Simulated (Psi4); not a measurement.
Geometry relaxation of GaHClO

The run: geometry relaxation of GaHClO, multiplicity 2. Method and program: HF/def2-SVP, UHF (Psi4 1.11).

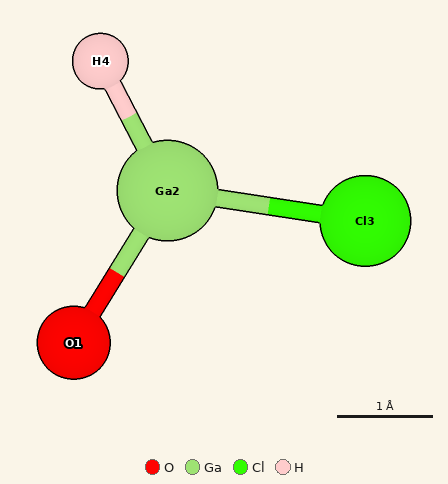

*The starting structure (ball-and-stick view, seen on its broad side; atoms are numbered from 1 in the order of the input). Sticks mark near contacts.*

Bond lengths as drawn: Cl–Ga 2.11 Å, Ga–H 1.54 Å and Ga–O 1.88 Å.

### Input (run.py)
```python
import numpy as np
from ase.calculators.psi4 import Psi4
from ase.io import read
from ase.optimize import BFGS

mol = read('clgaho.sdf')
calc = Psi4(atoms=mol, method='scf', basis='def2-SVP', memory='1600MB', num_threads=1, charge=0, multiplicity=2, label='calc', reference='uhf')
mol.calc = calc

opt = BFGS(mol)
done = opt.run(fmax=0.02, steps=60)
print('converged:', done)
for s, p in zip(mol.symbols, mol.positions):
    print(f'{s:2s} {p[0]:12.6f} {p[1]:12.6f} {p[2]:12.6f}')
```

### File clgaho.sdf
```

     RDKit          3D

  4  3  0  0  0  0  0  0  0  0999 V2000
   -1.7787   -0.1368   -0.2510 O   0  0  0  0  0  1  0  0  0  0  0  0
    0.0781    0.1047   -0.0735 Ga  0  0  0  0  0  3  0  0  0  0  0  0
    1.0423   -1.5526    0.8007 Cl  0  0  0  0  0  0  0  0  0  0  0  0
    0.7289    1.4674   -0.3894 H   0  0  0  0  0  0  0  0  0  0  0  0
  2  1  1  0
  3  2  1  0
  4  2  1  0
M  RAD  1   1   2
M  END
$$$$
```

Machine: 1 thread of Intel Xeon @ 2.50GHz (Skylake/Cascade Lake), 128 GiB of memory available, shared host.

Launched with:
```bash
python run.py
```

### Output
```
gradient() will perform analytic gradient computation.

   => Loading Basis Set <=

    Name: DEF2-SVP
    Role: ORBITAL
    Keyword: BASIS

         ---------------------------------------------------------
                                   SCF
                              UHF Reference
                        1 Threads,   1525 MiB Core
         ---------------------------------------------------------

  ==> Geometry <==

    Molecular point group: c1
    Full point group: C1

    Geometry (in Angstrom), charge = 0, multiplicity = 2:

       Center              X                  Y                   Z               Mass
    ------------   -----------------  -----------------  -----------------  -----------------
         O           -1.832367507797     0.254862513255    -0.435315724400    15.994914619570
         GA          -0.066681663510     0.513453577611    -0.205807342189    68.925573500000
         CL           0.951560655100    -1.181783614683     0.621534613040    34.968852682000
         H            0.624760600246     1.844596653897    -0.581574545399     1.007825032230

  Running in c1 symmetry.

  Rotational constants: A =      0.54523  B =      0.11513  C =      0.09506 [cm^-1]
  Rotational constants: A =  16345.60555  B =   3451.43021  C =   2849.70537 [MHz]
  Nuclear repulsion =  239.605100142735921

  Charge       = 0
  Multiplicity = 2
  Electrons    = 57
  Nalpha       = 29
  Nbeta        = 28

  ==> Algorithm <==

  SCF Algorithm Type is DF.
  DIIS enabled.
  MOM disabled.
  Fractional occupation disabled.
  Guess Type is SAD.
  Energy threshold   = 1.00e-08
  Density threshold  = 1.00e-08
  Integral threshold = 1.00e-12

  ==> Primary Basis <==

  Basis Set: DEF2-SVP
    Blend: DEF2-SVP
    Number of shells: 29
    Number of basis functions: 69
    Number of Cartesian functions: 74
    Spherical Harmonics?: true
    Max angular momentum: 2

   => Loading Basis Set <=

    Name: (DEF2-SVP AUX)
    Role: JKFIT
    Keyword: DF_BASIS_SCF

  ==> Integral Setup <==

  DFHelper Memory: AOs need 0.020 GiB; user supplied 1.118 GiB.
  SCF_SUBTYPE=INCORE selected. In-core MEM_DF algorithm will be used.
  Using in-core AOs.

  ==> MemDFJK: Density-Fitted J/K Matrices <==

    J tasked:                   Yes
    K tasked:                   Yes
    wK tasked:                   No
    Memory [MiB]:              1144
    Algorithm:                 Core
    Schwarz Cutoff:           1E-12
    Mask sparsity (%):       2.8145
    Fitting Condition:        1E-10

   => Auxiliary Basis Set <=

  Basis Set: (DEF2-SVP AUX)
    Blend: DEF2-UNIVERSAL-JKFIT
    Number of shells: 129
    Number of basis functions: 489
    Number of Cartesian functions: 639
    Spherical Harmonics?: true
    Max angular momentum: 5

  Minimum eigenvalue in the overlap matrix is 2.8236305386E-02.
  Reciprocal condition number of the overlap matrix is 8.3234411549E-03.
    Using symmetric orthogonalization.

  ==> Pre-Iterations <==

  SCF Guess: Superposition of Atomic Densities via on-the-fly atomic UHF (no occupation information).

   -------------------------
    Irrep   Nso     Nmo
   -------------------------
     A         69      69
   -------------------------
    Total      69      69
   -------------------------

  ==> Iterations <==

                           Total Energy        Delta E     RMS |[F,P]|

   @DF-UHF iter SAD: -2452.91997508472241   -2.45292e+03   0.00000e+00
   @DF-UHF iter   1: -2456.07449575990040   -3.15452e+00   3.30733e-02 DIIS/ADIIS
   @DF-UHF iter   2: -2456.20231603509274   -1.27820e-01   3.79958e-02 DIIS/ADIIS
   @DF-UHF iter   3: -2457.67428927085757   -1.47197e+00   2.67129e-03 DIIS/ADIIS
   @DF-UHF iter   4: -2457.72605186496367   -5.17626e-02   1.24037e-03 DIIS/ADIIS
   @DF-UHF iter   5: -2457.74014140953977   -1.40895e-02   7.75941e-04 DIIS/ADIIS
   @DF-UHF iter   6: -2457.74719030152255   -7.04889e-03   5.02503e-04 DIIS/ADIIS
   @DF-UHF iter   7: -2457.75056360865074   -3.37331e-03   4.53345e-04 DIIS/ADIIS
   @DF-UHF iter   8: -2457.75454921622350   -3.98561e-03   3.99262e-04 DIIS/ADIIS
   @DF-UHF iter   9: -2457.76086720245212   -6.31799e-03   3.22700e-04 DIIS/ADIIS
   @DF-UHF iter  10: -2457.76536973879001   -4.50254e-03   2.07558e-04 DIIS/ADIIS
   @DF-UHF iter  11: -2457.76767013714561   -2.30040e-03   2.95541e-04 DIIS/ADIIS
   @DF-UHF iter  12: -2457.76777130317487   -1.01166e-04   1.93521e-04 DIIS/ADIIS
   @DF-UHF iter  13: -2457.76792122236930   -1.49919e-04   1.19686e-04 DIIS/ADIIS
   @DF-UHF iter  14: -2457.76796485248724   -4.36301e-05   3.75796e-05 DIIS
   @DF-UHF iter  15: -2457.76797039030589   -5.53782e-06   5.78863e-06 DIIS
   @DF-UHF iter  16: -2457.76797068799351   -2.97688e-07   2.53503e-06 DIIS
   @DF-UHF iter  17: -2457.76797073401485   -4.60213e-08   1.13769e-06 DIIS
   @DF-UHF iter  18: -2457.76797074189744   -7.88259e-09   6.07098e-07 DIIS
   @DF-UHF iter  19: -2457.76797074438537   -2.48792e-09   2.60159e-07 DIIS
   @DF-UHF iter  20: -2457.76797074524666   -8.61291e-10   1.56911e-07 DIIS
   @DF-UHF iter  21: -2457.76797074574688   -5.00222e-10   1.45084e-07 DIIS
   @DF-UHF iter  22: -2457.76797074645174   -7.04858e-10   1.38227e-07 DIIS
   @DF-UHF iter  23: -2457.76797074861179   -2.16005e-09   1.20243e-07 DIIS
   @DF-UHF iter  24: -2457.76797075161721   -3.00543e-09   8.89292e-08 DIIS
   @DF-UHF iter  25: -2457.76797075394097   -2.32376e-09   3.96014e-08 DIIS
   @DF-UHF iter  26: -2457.76797075422610   -2.85127e-10   1.65544e-08 DIIS
   @DF-UHF iter  27: -2457.76797075424429   -1.81899e-11   6.62986e-09 DIIS
  Energy and wave function converged.

  ==> Post-Iterations <==

   @Spin Contamination Metric:   7.819465565E-03
   @S^2 Expected:                7.500000000E-01
   @S^2 Observed:                7.578194656E-01
   @S   Expected:                5.000000000E-01
   @S   Observed:                5.000000000E-01

    Orbital Energies [Eh]
    ---------------------

    Alpha Occupied:

       1A   -378.841840     2A   -104.788471     3A    -48.210815
       4A    -42.553112     5A    -42.550110     6A    -42.549123
       7A    -20.608055     8A    -10.551376     9A     -8.025927
      10A     -8.023527    11A     -8.023370    12A     -6.454588
      13A     -4.553276    14A     -4.549100    15A     -4.546667
      16A     -1.337536    17A     -1.267114    18A     -1.262981
      19A     -1.259280    20A     -1.259239    21A     -1.231229
      22A     -1.071918    23A     -0.640353    24A     -0.631417
      25A     -0.544004    26A     -0.538284    27A     -0.493916
      28A     -0.469225    29A     -0.458632

    Alpha Virtual:

      30A      0.055637    31A      0.101753    32A      0.143694
      33A      0.199903    34A      0.236995    35A      0.388319
      36A      0.395432    37A      0.436512    38A      0.478852
      39A      0.539520    40A      0.559683    41A      0.601305
      42A      0.720762    43A      0.824326    44A      0.952105
      45A      1.045586    46A      1.053001    47A      1.080681
      48A      1.104400    49A      1.157198    50A      1.196956
      51A      1.234671    52A      1.283110    53A      1.293510
      54A      1.395496    55A      1.507839    56A      1.598839
      57A      1.800562    58A      1.895807    59A      2.045359
      60A      2.289060    61A      2.340307    62A      2.360478
      63A      2.452726    64A      2.741632    65A      2.919573
      66A      2.929662    67A      3.014848    68A      3.026865
      69A      3.457121

    Beta Occupied:

       1A   -378.842072     2A   -104.788354     3A    -48.210589
       4A    -42.553095     5A    -42.549718     6A    -42.548835
       7A    -20.567032     8A    -10.551253     9A     -8.025463
      10A     -8.023504    11A     -8.023254    12A     -6.454539
      13A     -4.553360    14A     -4.548511    15A     -4.546284
      16A     -1.278051    17A     -1.265996    18A     -1.263102
      19A     -1.259178    20A     -1.255881    21A     -1.126601
      22A     -1.069008    23A     -0.615607    24A     -0.510011
      25A     -0.499411    26A     -0.495206    27A     -0.465313
      28A     -0.454094

    Beta Virtual:

      29A      0.057142    30A      0.069654    31A      0.108669
      32A      0.164677    33A      0.212065    34A      0.273364
      35A      0.386113    36A      0.409263    37A      0.440195
      38A      0.478329    39A      0.539972    40A      0.563664
      41A      0.607804    42A      0.730420    43A      0.827388
      44A      0.957444    45A      1.045970    46A      1.053615
      47A      1.081589    48A      1.117657    49A      1.160081
      50A      1.235926    51A      1.274549    52A      1.309643
      53A      1.318743    54A      1.485172    55A      1.519866
      56A      1.630605    57A      1.801345    58A      1.899645
      59A      2.047701    60A      2.295166    61A      2.339586
      62A      2.359600    63A      2.453292    64A      2.742233
      65A      3.040087    66A      3.048357    67A      3.049810
      68A      3.128381    69A      3.500559

    Final Occupation by Irrep:
              A
    DOCC [    28 ]
    SOCC [     1 ]
    NA   [    29 ]
    NB   [    28 ]

  @DF-UHF Final Energy: -2457.76797075424429

   => Energetics <=

    Nuclear Repulsion Energy =            239.6051001427359211
    One-Electron Energy =               -3901.1083419016908920
    Two-Electron Energy =                1203.7352710047109667
    Total Energy =                      -2457.7679707542438337

  UHF NO Occupations:
  HONO-2 :   27  A 1.9987764
  HONO-1 :   28  A 1.9981384
  HONO-0 :   29  A 1.0000000
  LUNO+0 :   30  A 0.0018616
  LUNO+1 :   31  A 0.0012236
  LUNO+2 :   32  A 0.0007068
  LUNO+3 :   33  A 0.0001149

Computation Completed

Properties will be evaluated at   0.000000,   0.000000,   0.000000 [a0]

Properties computed using the SCF density matrix

 Multipole Moments:

 ------------------------------------------------------------------------------------
     Multipole            Electronic (a.u.)      Nuclear  (a.u.)        Total (a.u.)
 ------------------------------------------------------------------------------------

 L = 1.  Multiply by 2.5417464519 to convert [e a0] to [Debye]
 Dipole X            :          0.3324111            0.1421454            0.4745565
 Dipole Y            :          1.2547193           -0.5475742            0.7071451
 Dipole Z            :         -0.4078453            0.2304719           -0.1773734
 Magnitude           :                                                    0.8698962

 ------------------------------------------------------------------------------------

	total time  =          2 seconds =       0.03 minutes

         ------------------------------------------------------------
                                   SCF GRAD
         ------------------------------------------------------------

  ==> Geometry <==

    Molecular point group: c1
    Full point group: C1

    Geometry (in Angstrom), charge = 0, multiplicity = 2:

       Center              X                  Y                   Z               Mass
    ------------   -----------------  -----------------  -----------------  -----------------
         O           -1.832367507797     0.254862513255    -0.435315724400    15.994914619570
         GA          -0.066681663510     0.513453577611    -0.205807342189    68.925573500000
         CL           0.951560655100    -1.181783614683     0.621534613040    34.968852682000
         H            0.624760600246     1.844596653897    -0.581574545399     1.007825032230

  Nuclear repulsion =  239.605100142735921

  ==> Basis Set <==

  Basis Set: DEF2-SVP
    Blend: DEF2-SVP
    Number of shells: 29
    Number of basis functions: 69
    Number of Cartesian functions: 74
    Spherical Harmonics?: true
    Max angular momentum: 2

  ==> DFJKGrad: Density-Fitted SCF Gradients <==

    Gradient:                    1
    J tasked:                  Yes
    K tasked:                  Yes
    wK tasked:                  No
    Integrals threads:           1
    Memory [MiB]:             1144
    Schwarz Cutoff:          1E-12
    Fitting Condition:       1E-10

   => Auxiliary Basis Set <=

  Basis Set: (DEF2-SVP AUX)
    Blend: DEF2-UNIVERSAL-JKFIT
    Number of shells: 129
    Number of basis functions: 489
    Number of Cartesian functions: 639
    Spherical Harmonics?: true
    Max angular momentum: 5

  -Total Gradient:
     Atom            X                  Y                   Z
    ------   -----------------  -----------------  -----------------
       1        0.000010659308    -0.000124348106     0.000023379884
       2       -0.000232966261    -0.000095543409     0.000073688553
       3       -0.000042625154     0.000154420201    -0.000088213094
       4        0.000264932097     0.000065471301    -0.000008855324

	total time  =          1 seconds =       0.02 minutes
```

### Trajectory as extended XYZ (Å, eV, eV/Å), 10 frames, from step=0 to step=9
```
4
Properties=species:S:1:pos:R:3:forces:R:3 step=0 energy=-66879.17948
O    -1.7787   -0.1368   -0.2510    1.6390   0.2001   0.0614
Ga    0.0781    0.1047   -0.0735   -1.9997   0.3130  -0.1113
Cl    1.0423   -1.5526    0.8007    0.3189  -0.5159   0.1790
H     0.7289    1.4674   -0.3894    0.0418   0.0028  -0.1291
4
Properties=species:S:1:pos:R:3:forces:R:3 step=1 energy=-66879.25267
O    -1.7434   -0.1347   -0.2501    0.7028   0.0802  -0.0212
Ga    0.0614    0.1084   -0.0750   -0.7547   0.1946   0.1177
Cl    1.0587   -1.5608    0.8033    0.0934  -0.1617  -0.0018
H     0.7414    1.4666   -0.3912   -0.0415  -0.1131  -0.0946
4
Properties=species:S:1:pos:R:3:forces:R:3 step=2 energy=-66879.26587
O    -1.7188   -0.1345   -0.2520   -0.0814  -0.0238  -0.0862
Ga    0.0506    0.1113   -0.0738    0.1850   0.1349   0.2483
Cl    1.0686   -1.5665    0.8019   -0.0306   0.0250  -0.0883
H     0.7480    1.4622   -0.3949   -0.0730  -0.1360  -0.0737
4
Properties=species:S:1:pos:R:3:forces:R:3 step=3 energy=-66879.26760
O    -1.7204   -0.1358   -0.2544    0.0003  -0.0097  -0.0722
Ga    0.0516    0.1121   -0.0719    0.0635   0.0853   0.2230
Cl    1.0674   -1.5673    0.7994   -0.0178   0.0092  -0.0736
H     0.7461    1.4595   -0.3972   -0.0461  -0.0848  -0.0773
4
Properties=species:S:1:pos:R:3:forces:R:3 step=4 energy=-66879.27132
O    -1.7198   -0.1402   -0.2657    0.0785   0.0122  -0.0343
Ga    0.0526    0.1152   -0.0635   -0.1209  -0.0571   0.1344
Cl    1.0652   -1.5713    0.7883    0.0119  -0.0264  -0.0249
H     0.7413    1.4490   -0.4088    0.0306   0.0713  -0.0752
4
Properties=species:S:1:pos:R:3:forces:R:3 step=5 energy=-66879.27254
O    -1.7172   -0.1416   -0.2728    0.0379   0.0113  -0.0196
Ga    0.0520    0.1166   -0.0582   -0.1029  -0.0673   0.0750
Cl    1.0654   -1.5733    0.7814    0.0239  -0.0433   0.0019
H     0.7404    1.4454   -0.4169    0.0411   0.0993  -0.0573
4
Properties=species:S:1:pos:R:3:forces:R:3 step=6 energy=-66879.27324
O    -1.7146   -0.1418   -0.2791   -0.0206   0.0053  -0.0103
Ga    0.0508    0.1175   -0.0538   -0.0292  -0.0243   0.0178
Cl    1.0665   -1.5748    0.7757    0.0278  -0.0500   0.0202
H     0.7408    1.4451   -0.4243    0.0220   0.0690  -0.0277
4
Properties=species:S:1:pos:R:3:forces:R:3 step=7 energy=-66879.27343
O    -1.7143   -0.1413   -0.2812   -0.0308   0.0036  -0.0066
Ga    0.0503    0.1178   -0.0526    0.0070   0.0041  -0.0017
Cl    1.0674   -1.5757    0.7744    0.0213  -0.0399   0.0194
H     0.7414    1.4467   -0.4270    0.0025   0.0322  -0.0111
4
Properties=species:S:1:pos:R:3:forces:R:3 step=8 energy=-66879.27353
O    -1.7150   -0.1407   -0.2820   -0.0166   0.0047  -0.0031
Ga    0.0500    0.1180   -0.0524    0.0185   0.0132  -0.0071
Cl    1.0681   -1.5765    0.7744    0.0097  -0.0209   0.0112
H     0.7417    1.4486   -0.4282   -0.0116   0.0030  -0.0010
4
Properties=species:S:1:pos:R:3:forces:R:3 step=9 energy=-66879.27356
O    -1.7156   -0.1404   -0.2821   -0.0006   0.0064  -0.0012
Ga    0.0501    0.1182   -0.0526    0.0120   0.0049  -0.0038
Cl    1.0683   -1.5770    0.7748    0.0022  -0.0079   0.0045
H     0.7415    1.4493   -0.4283   -0.0136  -0.0034   0.0005
```

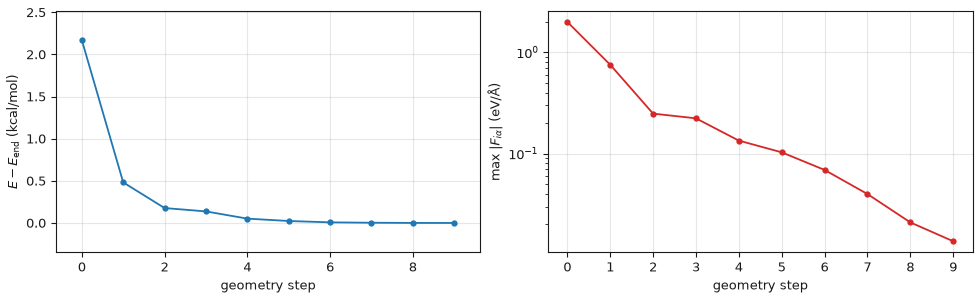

*Progress of the relaxation, step by step (steps are counted from 0).*

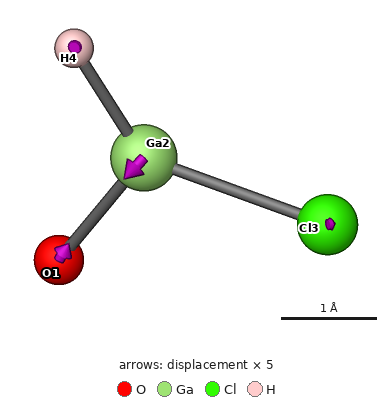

*The starting structure with the displacements as pink arrows, magnified 5 times (ball-and-stick view, seen at a tilt). The two geometries are laid on each other by the best rigid fit.*

After 9 geometry steps the energy has fallen by 2.17 kcal/mol. The largest force component goes from 2 to 0.014 eV/Å. Ga2 moves most after the best rigid fit: 0.065 Å. Largest moves by element: Ga 0.065 Å, O 0.046 Å, H 0.023 Å, Cl 0.020 Å. Among the contacts that change: O1–Ga2 1.881 → 1.799 Å, Ga2–Cl3 2.107 → 2.144 Å. (Atoms are counted from 1 in the order of the input.)

### Summary

```json
{"quantity": "outcome", "value": "converged"}
{"quantity": "total energy", "value": "−2457.767971 hartree"}
{"quantity": "basis functions", "value": "69"}
{"quantity": "⟨S²⟩", "value": "0.758"}
{"quantity": "dipole moment", "value": "2.21 D"}
{"quantity": "wall time", "value": "30 s"}
{"quantity": "peak memory", "value": "0.29 GiB"}
```
